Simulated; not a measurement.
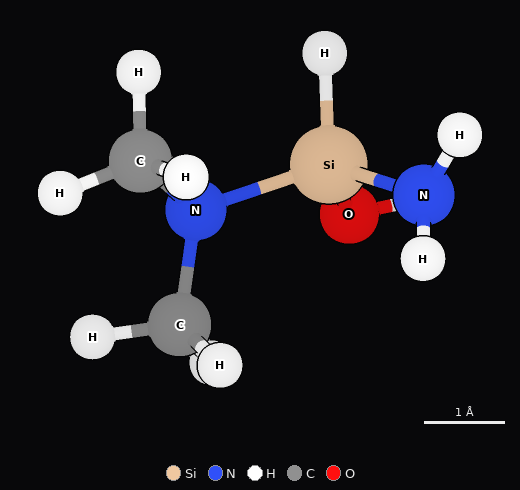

Fig. 1: The input geometry (ball-and-stick view, seen at a tilt). Bond lengths as drawn: C–H 1.09 to 1.13 Å, C–N 1.44 to 1.47 Å, H–N 1.00 to 1.05 Å, H–O 0.99 Å, H–Si 1.41 Å, N–Si 1.75 to 1.80 Å and O–Si 1.67 Å.

# C2H10N2OSi: molecular dynamics (part 1 of 4)

The run: molecular dynamics of C2H10N2OSi. Method and program: RKS BHLYP/STO-3G.

It belongs to a series of runs on one base structure; here: dynamics from the last frame of an earlier run.

The program's output
```
Engine: dft, aarch64-unknown-linux-gnu
Functional definition: BHLYP
  parameter a = 0.5
  exchange = (1 - a)*b88_x + a*exact_x
  correlation = lyp_c
649 factors; integrals over basis functions are off by at most 1.2e-5 eV
mean field evaluation 1: about -14950.7147 eV, gradient 3.0e1 eV
mean field evaluation 2: about -14952.6683 eV, gradient 1.8e1 eV
mean field evaluation 4: about -14953.6453 eV, gradient 7.0e-1 eV
mean field evaluation 8: about -14953.6999 eV, gradient 1.5e-2 eV
mean field -14953.69991122 eV, -549.5383357554 hartree, gradient 9.1e-6 eV, S^2 0.000000; 0 other end points of the search recorded, 0 dependent functions left out
the calculation of the forces begins
reference -14953.70006654 eV, -549.5383414633 hartree; 29, 29 occupied and 15, 15 virtual orbitals, 649 factors
md step     0: t =     0.00 fs  T =  1500.0 K  F+E_penalty+E_count = -14953.69991122 eV  E_kin = 2.714460 eV  conserved = -14950.98545124 eV  (22 SCF iters)
these checks for a lower state are left out or cut short: starts, cluster_reference, orbital_swaps, neighbouring_geometries, increment
649 factors; integrals over basis functions are off by at most 1.1e-5 eV
mean field evaluation 16: about -14953.5442 eV, gradient 8.2e-3 eV
mean field -14953.59696037 eV, -549.5345523815 hartree, gradient 1.4e-5 eV, S^2 0.000000; 0 other end points of the search recorded, 0 dependent functions left out
the calculation of the forces begins
reference -14953.59711573 eV, -549.5345580908 hartree; 29, 29 occupied and 15, 15 virtual orbitals, 649 factors
md step     1: t =     0.50 fs  T =  1444.3 K  F+E_penalty+E_count = -14953.59696037 eV  E_kin = 2.613724 eV  conserved = -14950.98325200 eV  (25 SCF iters)
[... from here on the SCF iterations and repeated set-up lines of each step are left out, up to the last step ...]
md step     2: t =     1.00 fs  T =  1319.4 K  F+E_penalty+E_count = -14953.36603879 eV  E_kin = 2.387706 eV  conserved = -14950.97849411 eV  (25 SCF iters)
md step     3: t =     1.50 fs  T =  1166.1 K  F+E_penalty+E_count = -14953.08210025 eV  E_kin = 2.110235 eV  conserved = -14950.97249713 eV  (26 SCF iters)
md step     4: t =     2.00 fs  T =  1034.5 K  F+E_penalty+E_count = -14952.83831397 eV  E_kin = 1.872162 eV  conserved = -14950.96774775 eV  (26 SCF iters)
md step     5: t =     2.50 fs  T =   963.8 K  F+E_penalty+E_count = -14952.70758936 eV  E_kin = 1.744054 eV  conserved = -14950.96669796 eV  (26 SCF iters)
md step     6: t =     3.00 fs  T =   962.8 K  F+E_penalty+E_count = -14952.70652245 eV  E_kin = 1.742323 eV  conserved = -14950.96964508 eV  (26 SCF iters)
md step     7: t =     3.50 fs  T =  1008.1 K  F+E_penalty+E_count = -14952.79045567 eV  E_kin = 1.824325 eV  conserved = -14950.97470667 eV  (26 SCF iters)
md step     8: t =     4.00 fs  T =  1057.6 K  F+E_penalty+E_count = -14952.88083968 eV  E_kin = 1.913881 eV  conserved = -14950.97958056 eV  (26 SCF iters)
md step     9: t =     4.50 fs  T =  1070.2 K  F+E_penalty+E_count = -14952.90161206 eV  E_kin = 1.936767 eV  conserved = -14950.98234817 eV  (26 SCF iters)
md step    10: t =     5.00 fs  T =  1023.8 K  F+E_penalty+E_count = -14952.81109177 eV  E_kin = 1.852700 eV  conserved = -14950.98138383 eV  (26 SCF iters)
md step    11: t =     5.50 fs  T =   928.0 K  F+E_penalty+E_count = -14952.62688641 eV  E_kin = 1.679400 eV  conserved = -14950.97629862 eV  (26 SCF iters)
md step    12: t =     6.00 fs  T =   825.3 K  F+E_penalty+E_count = -14952.42845355 eV  E_kin = 1.493444 eV  conserved = -14950.96980368 eV  (26 SCF iters)
md step    13: t =     6.50 fs  T =   767.1 K  F+E_penalty+E_count = -14952.31385710 eV  E_kin = 1.388103 eV  conserved = -14950.96678767 eV  (27 SCF iters)
md step    14: t =     7.00 fs  T =   777.8 K  F+E_penalty+E_count = -14952.32875081 eV  E_kin = 1.407474 eV  conserved = -14950.96921612 eV  (25 SCF iters)
md step    15: t =     7.50 fs  T =   839.9 K  F+E_penalty+E_count = -14952.43780350 eV  E_kin = 1.519885 eV  conserved = -14950.97396792 eV  (25 SCF iters)
md step    16: t =     8.00 fs  T =   915.1 K  F+E_penalty+E_count = -14952.56747700 eV  E_kin = 1.656026 eV  conserved = -14950.97717087 eV  (25 SCF iters)
md step    17: t =     8.50 fs  T =   973.7 K  F+E_penalty+E_count = -14952.66300760 eV  E_kin = 1.762053 eV  conserved = -14950.97791516 eV  (23 SCF iters)
md step    18: t =     9.00 fs  T =  1004.5 K  F+E_penalty+E_count = -14952.70575556 eV  E_kin = 1.817772 eV  conserved = -14950.97750389 eV  (26 SCF iters)
md step    19: t =     9.50 fs  T =  1007.4 K  F+E_penalty+E_count = -14952.69710291 eV  E_kin = 1.822976 eV  conserved = -14950.97717478 eV  (26 SCF iters)
md step    20: t =    10.00 fs  T =   984.2 K  F+E_penalty+E_count = -14952.64076979 eV  E_kin = 1.781048 eV  conserved = -14950.97690406 eV  (26 SCF iters)
md step    21: t =    10.50 fs  T =   938.3 K  F+E_penalty+E_count = -14952.54215350 eV  E_kin = 1.698010 eV  conserved = -14950.97571859 eV  (26 SCF iters)
md step    22: t =    11.00 fs  T =   880.8 K  F+E_penalty+E_count = -14952.42100014 eV  E_kin = 1.593962 eV  conserved = -14950.97300384 eV  (27 SCF iters)
md step    23: t =    11.50 fs  T =   833.9 K  F+E_penalty+E_count = -14952.31858403 eV  E_kin = 1.509099 eV  conserved = -14950.96981370 eV  (26 SCF iters)
md step    24: t =    12.00 fs  T =   822.1 K  F+E_penalty+E_count = -14952.28126965 eV  E_kin = 1.487699 eV  conserved = -14950.96860052 eV  (26 SCF iters)
md step    25: t =    12.50 fs  T =   854.0 K  F+E_penalty+E_count = -14952.32554318 eV  E_kin = 1.545500 eV  conserved = -14950.97080670 eV  (26 SCF iters)
md step    26: t =    13.00 fs  T =   912.6 K  F+E_penalty+E_count = -14952.41820325 eV  E_kin = 1.651477 eV  conserved = -14950.97493068 eV  (27 SCF iters)
md step    27: t =    13.50 fs  T =   966.0 K  F+E_penalty+E_count = -14952.49813680 eV  E_kin = 1.748041 eV  conserved = -14950.97767822 eV  (26 SCF iters)
md step    28: t =    14.00 fs  T =   992.4 K  F+E_penalty+E_count = -14952.52409522 eV  E_kin = 1.795840 eV  conserved = -14950.97682941 eV  (26 SCF iters)
md step    29: t =    14.50 fs  T =   997.0 K  F+E_penalty+E_count = -14952.50692976 eV  E_kin = 1.804258 eV  conserved = -14950.97333561 eV  (26 SCF iters)
md step    30: t =    15.00 fs  T =  1004.7 K  F+E_penalty+E_count = -14952.49535302 eV  E_kin = 1.818169 eV  conserved = -14950.97083248 eV  (26 SCF iters)
md step    31: t =    15.50 fs  T =  1033.4 K  F+E_penalty+E_count = -14952.52409699 eV  E_kin = 1.870121 eV  conserved = -14950.97178580 eV  (26 SCF iters)
md step    32: t =    16.00 fs  T =  1076.4 K  F+E_penalty+E_count = -14952.57891571 eV  E_kin = 1.947954 eV  conserved = -14950.97452180 eV  (25 SCF iters)
md step    33: t =    16.50 fs  T =  1112.9 K  F+E_penalty+E_count = -14952.61860885 eV  E_kin = 2.013906 eV  conserved = -14950.97568432 eV  (25 SCF iters)
md step    34: t =    17.00 fs  T =  1131.6 K  F+E_penalty+E_count = -14952.62227502 eV  E_kin = 2.047829 eV  conserved = -14950.97419803 eV  (25 SCF iters)
md step    35: t =    17.50 fs  T =  1141.1 K  F+E_penalty+E_count = -14952.60702328 eV  E_kin = 2.064940 eV  conserved = -14950.97159966 eV  (23 SCF iters)
md step    36: t =    18.00 fs  T =  1159.5 K  F+E_penalty+E_count = -14952.60786898 eV  E_kin = 2.098230 eV  conserved = -14950.96990575 eV  (26 SCF iters)
md step    37: t =    18.50 fs  T =  1199.5 K  F+E_penalty+E_count = -14952.64828585 eV  E_kin = 2.170659 eV  conserved = -14950.97002664 eV  (27 SCF iters)
md step    38: t =    19.00 fs  T =  1260.0 K  F+E_penalty+E_count = -14952.72536655 eV  E_kin = 2.280174 eV  conserved = -14950.97164672 eV  (27 SCF iters)
md step    39: t =    19.50 fs  T =  1327.4 K  F+E_penalty+E_count = -14952.81319157 eV  E_kin = 2.402081 eV  conserved = -14950.97385582 eV  (27 SCF iters)
md step    40: t =    20.00 fs  T =  1382.4 K  F+E_penalty+E_count = -14952.87614670 eV  E_kin = 2.501572 eV  conserved = -14950.97568302 eV  (27 SCF iters)
md step    41: t =    20.50 fs  T =  1408.2 K  F+E_penalty+E_count = -14952.88395753 eV  E_kin = 2.548419 eV  conserved = -14950.97641023 eV  (26 SCF iters)
md step    42: t =    21.00 fs  T =  1397.1 K  F+E_penalty+E_count = -14952.82309611 eV  E_kin = 2.528292 eV  conserved = -14950.97585498 eV  (26 SCF iters)
md step    43: t =    21.50 fs  T =  1351.8 K  F+E_penalty+E_count = -14952.70014171 eV  E_kin = 2.446318 eV  conserved = -14950.97446895 eV  (26 SCF iters)
md step    44: t =    22.00 fs  T =  1283.1 K  F+E_penalty+E_count = -14952.53596410 eV  E_kin = 2.322032 eV  conserved = -14950.97283069 eV  (26 SCF iters)
md step    45: t =    22.50 fs  T =  1205.8 K  F+E_penalty+E_count = -14952.35768544 eV  E_kin = 2.182146 eV  conserved = -14950.97097851 eV  (26 SCF iters)
md step    46: t =    23.00 fs  T =  1137.5 K  F+E_penalty+E_count = -14952.19689542 eV  E_kin = 2.058478 eV  conserved = -14950.96877616 eV  (26 SCF iters)
md step    47: t =    23.50 fs  T =  1097.5 K  F+E_penalty+E_count = -14952.08886924 eV  E_kin = 1.986036 eV  conserved = -14950.96710100 eV  (26 SCF iters)
md step    48: t =    24.00 fs  T =  1098.8 K  F+E_penalty+E_count = -14952.05780475 eV  E_kin = 1.988354 eV  conserved = -14950.96769870 eV  (26 SCF iters)
md step    49: t =    24.50 fs  T =  1135.3 K  F+E_penalty+E_count = -14952.09196617 eV  E_kin = 2.054562 eV  conserved = -14950.97088553 eV  (26 SCF iters)
md step    50: t =    25.00 fs  T =  1181.0 K  F+E_penalty+E_count = -14952.14065575 eV  E_kin = 2.137156 eV  conserved = -14950.97414686 eV  (25 SCF iters)
md step    51: t =    25.50 fs  T =  1208.2 K  F+E_penalty+E_count = -14952.15119863 eV  E_kin = 2.186384 eV  conserved = -14950.97437462 eV  (25 SCF iters)
md step    52: t =    26.00 fs  T =  1211.2 K  F+E_penalty+E_count = -14952.11375400 eV  E_kin = 2.191926 eV  conserved = -14950.97133263 eV  (25 SCF iters)
md step    53: t =    26.50 fs  T =  1210.1 K  F+E_penalty+E_count = -14952.06733128 eV  E_kin = 2.189874 eV  conserved = -14950.96746656 eV  (23 SCF iters)
md step    54: t =    27.00 fs  T =  1233.5 K  F+E_penalty+E_count = -14952.06604960 eV  E_kin = 2.232188 eV  conserved = -14950.96527616 eV  (25 SCF iters)
md step    55: t =    27.50 fs  T =  1299.3 K  F+E_penalty+E_count = -14952.14191355 eV  E_kin = 2.351309 eV  conserved = -14950.96543235 eV  (25 SCF iters)
md step    56: t =    28.00 fs  T =  1407.3 K  F+E_penalty+E_count = -14952.29222572 eV  E_kin = 2.546666 eV  conserved = -14950.96717633 eV  (25 SCF iters)
md step    57: t =    28.50 fs  T =  1542.6 K  F+E_penalty+E_count = -14952.48845862 eV  E_kin = 2.791638 eV  conserved = -14950.96962725 eV  (25 SCF iters)
md step    58: t =    29.00 fs  T =  1682.9 K  F+E_penalty+E_count = -14952.68908740 eV  E_kin = 3.045465 eV  conserved = -14950.97229551 eV  (25 SCF iters)
md step    59: t =    29.50 fs  T =  1802.7 K  F+E_penalty+E_count = -14952.84833963 eV  E_kin = 3.262258 eV  conserved = -14950.97465303 eV  (25 SCF iters)
md step    60: t =    30.00 fs  T =  1879.1 K  F+E_penalty+E_count = -14952.92532412 eV  E_kin = 3.400501 eV  conserved = -14950.97584547 eV  (25 SCF iters)
md step    61: t =    30.50 fs  T =  1899.6 K  F+E_penalty+E_count = -14952.89825733 eV  E_kin = 3.437545 eV  conserved = -14950.97477656 eV  (25 SCF iters)
md step    62: t =    31.00 fs  T =  1870.6 K  F+E_penalty+E_count = -14952.78050484 eV  E_kin = 3.385141 eV  conserved = -14950.97121640 eV  (25 SCF iters)
md step    63: t =    31.50 fs  T =  1819.0 K  F+E_penalty+E_count = -14952.62313102 eV  E_kin = 3.291661 eV  conserved = -14950.96676987 eV  (25 SCF iters)
md step    64: t =    32.00 fs  T =  1778.5 K  F+E_penalty+E_count = -14952.49021719 eV  E_kin = 3.218355 eV  conserved = -14950.96425223 eV  (25 SCF iters)
md step    65: t =    32.50 fs  T =  1768.3 K  F+E_penalty+E_count = -14952.41739475 eV  E_kin = 3.200076 eV  conserved = -14950.96523702 eV  (25 SCF iters)
md step    66: t =    33.00 fs  T =  1780.9 K  F+E_penalty+E_count = -14952.38857775 eV  E_kin = 3.222763 eV  conserved = -14950.96857121 eV  (25 SCF iters)
md step    67: t =    33.50 fs  T =  1789.0 K  F+E_penalty+E_count = -14952.35187775 eV  E_kin = 3.237501 eV  conserved = -14950.97153618 eV  (25 SCF iters)
md step    68: t =    34.00 fs  T =  1768.2 K  F+E_penalty+E_count = -14952.26075004 eV  E_kin = 3.199782 eV  conserved = -14950.97157479 eV  (25 SCF iters)
md step    69: t =    34.50 fs  T =  1716.1 K  F+E_penalty+E_count = -14952.11172159 eV  E_kin = 3.105597 eV  conserved = -14950.96839162 eV  (25 SCF iters)
md step    70: t =    35.00 fs  T =  1655.6 K  F+E_penalty+E_count = -14951.94873739 eV  E_kin = 2.995987 eV  conserved = -14950.96446131 eV  (25 SCF iters)
md step    71: t =    35.50 fs  T =  1616.2 K  F+E_penalty+E_count = -14951.82798825 eV  E_kin = 2.924738 eV  conserved = -14950.96254665 eV  (25 SCF iters)
md step    72: t =    36.00 fs  T =  1614.3 K  F+E_penalty+E_count = -14951.77818958 eV  E_kin = 2.921274 eV  conserved = -14950.96289906 eV  (23 SCF iters)
md step    73: t =    36.50 fs  T =  1648.7 K  F+E_penalty+E_count = -14951.79472843 eV  E_kin = 2.983576 eV  conserved = -14950.96399658 eV  (25 SCF iters)
md step    74: t =    37.00 fs  T =  1710.5 K  F+E_penalty+E_count = -14951.85958266 eV  E_kin = 3.095304 eV  conserved = -14950.96497769 eV  (25 SCF iters)
md step    75: t =    37.50 fs  T =  1789.5 K  F+E_penalty+E_count = -14951.95444594 eV  E_kin = 3.238300 eV  conserved = -14950.96614278 eV  (25 SCF iters)
md step    76: t =    38.00 fs  T =  1873.9 K  F+E_penalty+E_count = -14952.05821013 eV  E_kin = 3.391170 eV  conserved = -14950.96783477 eV  (25 SCF iters)
md step    77: t =    38.50 fs  T =  1948.7 K  F+E_penalty+E_count = -14952.14335449 eV  E_kin = 3.526533 eV  conserved = -14950.96954938 eV  (25 SCF iters)
md step    78: t =    39.00 fs  T =  1999.7 K  F+E_penalty+E_count = -14952.18388416 eV  E_kin = 3.618787 eV  conserved = -14950.97014386 eV  (25 SCF iters)
md step    79: t =    39.50 fs  T =  2022.2 K  F+E_penalty+E_count = -14952.17159032 eV  E_kin = 3.659367 eV  conserved = -14950.96905963 eV  (25 SCF iters)
md step    80: t =    40.00 fs  T =  2024.3 K  F+E_penalty+E_count = -14952.12313035 eV  E_kin = 3.663247 eV  conserved = -14950.96724387 eV  (25 SCF iters)
md step    81: t =    40.50 fs  T =  2020.2 K  F+E_penalty+E_count = -14952.06574029 eV  E_kin = 3.655829 eV  conserved = -14950.96617526 eV  (24 SCF iters)
md step    82: t =    41.00 fs  T =  2018.0 K  F+E_penalty+E_count = -14952.01484473 eV  E_kin = 3.651839 eV  conserved = -14950.96651202 eV  (24 SCF iters)
md step    83: t =    41.50 fs  T =  2013.1 K  F+E_penalty+E_count = -14951.96225434 eV  E_kin = 3.642953 eV  conserved = -14950.96839276 eV  (24 SCF iters)
md step    84: t =    42.00 fs  T =  1987.7 K  F+E_penalty+E_count = -14951.87511633 eV  E_kin = 3.597062 eV  conserved = -14950.97085114 eV  (24 SCF iters)
md step    85: t =    42.50 fs  T =  1920.5 K  F+E_penalty+E_count = -14951.71265369 eV  E_kin = 3.475471 eV  conserved = -14950.97125628 eV  (24 SCF iters)
md step    86: t =    43.00 fs  T =  1807.6 K  F+E_penalty+E_count = -14951.46624171 eV  E_kin = 3.271143 eV  conserved = -14950.96738355 eV  (24 SCF iters)
md step    87: t =    43.50 fs  T =  1678.6 K  F+E_penalty+E_count = -14951.19117042 eV  E_kin = 3.037719 eV  conserved = -14950.96066328 eV  (24 SCF iters)
md step    88: t =    44.00 fs  T =  1585.0 K  F+E_penalty+E_count = -14950.98479348 eV  E_kin = 2.868285 eV  conserved = -14950.95596145 eV  (25 SCF iters)
md step    89: t =    44.50 fs  T =  1564.2 K  F+E_penalty+E_count = -14950.91676694 eV  E_kin = 2.830653 eV  conserved = -14950.95644969 eV  (25 SCF iters)
md step    90: t =    45.00 fs  T =  1615.5 K  F+E_penalty+E_count = -14950.98240836 eV  E_kin = 2.923487 eV  conserved = -14950.96026163 eV  (26 SCF iters)
md step    91: t =    45.50 fs  T =  1710.0 K  F+E_penalty+E_count = -14951.12505853 eV  E_kin = 3.094495 eV  conserved = -14950.96402321 eV  (23 SCF iters)
md step    92: t =    46.00 fs  T =  1814.9 K  F+E_penalty+E_count = -14951.28382353 eV  E_kin = 3.284241 eV  conserved = -14950.96652402 eV  (26 SCF iters)
md step    93: t =    46.50 fs  T =  1905.8 K  F+E_penalty+E_count = -14951.41534393 eV  E_kin = 3.448772 eV  conserved = -14950.96797651 eV  (26 SCF iters)
md step    94: t =    47.00 fs  T =  1968.7 K  F+E_penalty+E_count = -14951.49464784 eV  E_kin = 3.562588 eV  conserved = -14950.96817954 eV  (26 SCF iters)
md step    95: t =    47.50 fs  T =  2001.8 K  F+E_penalty+E_count = -14951.51878807 eV  E_kin = 3.622595 eV  conserved = -14950.96650019 eV  (26 SCF iters)
md step    96: t =    48.00 fs  T =  2019.6 K  F+E_penalty+E_count = -14951.51457269 eV  E_kin = 3.654739 eV  conserved = -14950.96325270 eV  (26 SCF iters)
md step    97: t =    48.50 fs  T =  2047.9 K  F+E_penalty+E_count = -14951.53124586 eV  E_kin = 3.705925 eV  conserved = -14950.96063124 eV  (26 SCF iters)
md step    98: t =    49.00 fs  T =  2106.5 K  F+E_penalty+E_count = -14951.60698061 eV  E_kin = 3.811989 eV  conserved = -14950.96114253 eV  (26 SCF iters)
md step    99: t =    49.50 fs  T =  2190.0 K  F+E_penalty+E_count = -14951.73208829 eV  E_kin = 3.963034 eV  conserved = -14950.96512285 eV  (26 SCF iters)
md step   100: t =    50.00 fs  T =  2264.4 K  F+E_penalty+E_count = -14951.84362326 eV  E_kin = 4.097826 eV  conserved = -14950.97056976 eV  (26 SCF iters)
md step   101: t =    50.50 fs  T =  2283.5 K  F+E_penalty+E_count = -14951.85550121 eV  E_kin = 4.132336 eV  conserved = -14950.97465435 eV  (26 SCF iters)
md step   102: t =    51.00 fs  T =  2212.2 K  F+E_penalty+E_count = -14951.70287024 eV  E_kin = 4.003199 eV  conserved = -14950.97496607 eV  (26 SCF iters)
md step   103: t =    51.50 fs  T =  2047.5 K  F+E_penalty+E_count = -14951.38005743 eV  E_kin = 3.705170 eV  conserved = -14950.97049838 eV  (27 SCF iters)
md step   104: t =    52.00 fs  T =  1826.3 K  F+E_penalty+E_count = -14950.95530079 eV  E_kin = 3.305002 eV  conserved = -14950.96280583 eV  (27 SCF iters)
md step   105: t =    52.50 fs  T =  1611.3 K  F+E_penalty+E_count = -14950.54533303 eV  E_kin = 2.915815 eV  conserved = -14950.95616340 eV  (26 SCF iters)
md step   106: t =    53.00 fs  T =  1457.4 K  F+E_penalty+E_count = -14950.25239536 eV  E_kin = 2.637388 eV  conserved = -14950.95399157 eV  (26 SCF iters)
md step   107: t =    53.50 fs  T =  1386.4 K  F+E_penalty+E_count = -14950.11390686 eV  E_kin = 2.508854 eV  conserved = -14950.95553787 eV  (27 SCF iters)
```

The BHLYP/STO-3G dynamics run behind this (16 atoms in its input) took 11 min (wall time) on one thread of Arm Neoverse V1, with a peak memory of 0.12 GiB. Launch command: `dft run input.yaml --threads 1 --pin off --max-ram 2048MiB --backend cpu --events-out ev --progress --plain --runs-dir out`. The host was shared with other jobs. The program was a development build.
